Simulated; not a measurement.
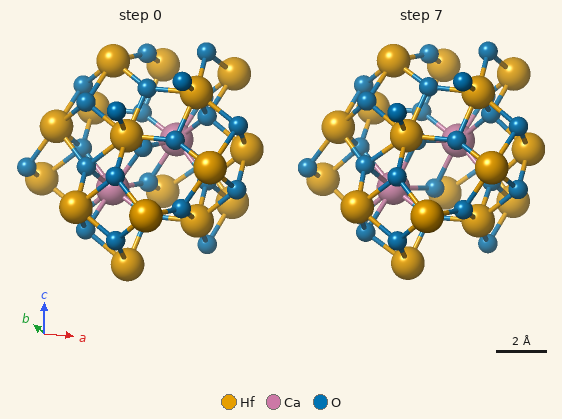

The structure of a defect cell of composition Hf30Ca2O64 before (left) and after (right) a relaxation, at one scale.

Style: ball-and-stick. Shown: the atoms within 5.0 Å of the atom that moves most (axes of the cell of the calculation (origin shifted)), slightly off an axis.

Computed with an electronic-structure code, DFT, PBEsol, PAW, plane waves. Settings: plane-wave cutoff 420 eV; k-point mesh 1 × 1 × 1; mesh shifted by (0.25, 0.25, 0.25); no spin polarisation; atoms relaxed in a fixed cell; force threshold 0.03 eV/Å; at most 80 steps.

What changed between the two?

Answer. The largest move is that of an O atom, 0.39 Å along [−2 1 2]. Largest moves by element: O 0.39 Å, Ca 0.09 Å, Hf 0.08 Å. The cell doesn't change. Near-neighbour distances that change, for instance: Ca–O 2.123 → 2.371 Å, Ca–O 1.986 → 2.216 Å, Ca–O 2.019 → 2.216 Å, Ca–O 2.027 → 2.195 Å. Bond angles that change, for instance: Ca–O–Ca 105.2° → 94.5°, Ca–O–Ca 103.2° → 94.4°, Hf–O–Ca 105.3° → 97.2°. After 6 accepted moves (7 points after the start) the energy has fallen by 3.546 eV per cell of the calculation. The largest force component goes from 3 to 0.021 eV/Å. 1 step only repeated the SCF at the same geometry.

Cost: the PBEsol relaxation behind this (96 atoms in its input) took 38 s of wall time on one NVIDIA H100 GPU, with 4 threads of AMD EPYC 7R13. The command was `dft run in.yaml --threads 4 --pin off --max-ram 61750MiB --runs-dir r --events-out ev --progress --plain --backend cuda --devices 0, --max-vram 37GiB`. The host was shared, so the time is rough. The program was a development build.
